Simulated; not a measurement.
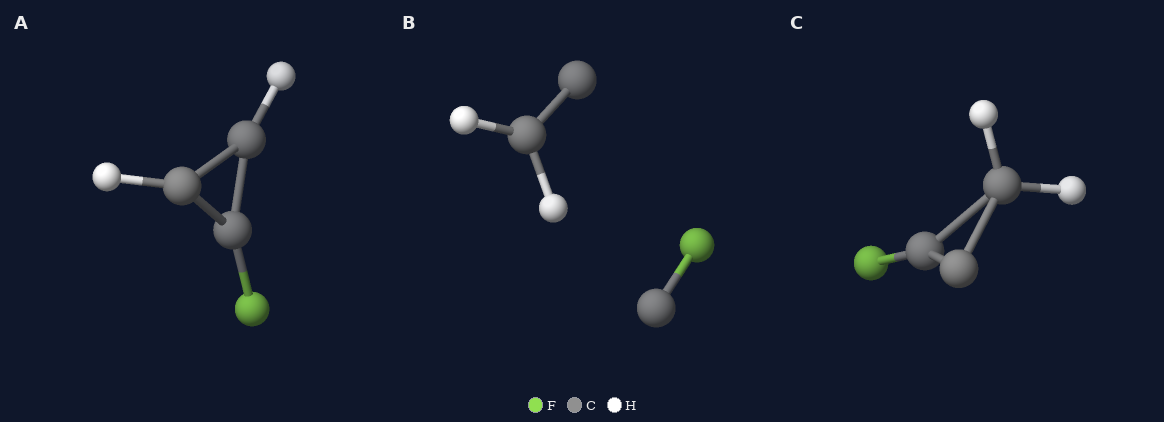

3 stationary structures of one formula. The species is neutral and a spin doublet. Geometries: PBE-D4/def2-SVP. Electronic energies: PBE-D4/def2-SVP, without zero-point energy. No frequency run is at hand to confirm each as a minimum.

Which structure is the most stable?

Answer. A is lowest; C lies 0.657 eV above it (Cs), B lies 4.517 eV above it (Cs).

Time and hardware: 3 timed runs behind this (inputs of 6 atoms) took 13 s to 2.4 min of wall time each, on 2 threads of Arm Neoverse V2. The hosts were shared, so the times are rough. The program was a development build.
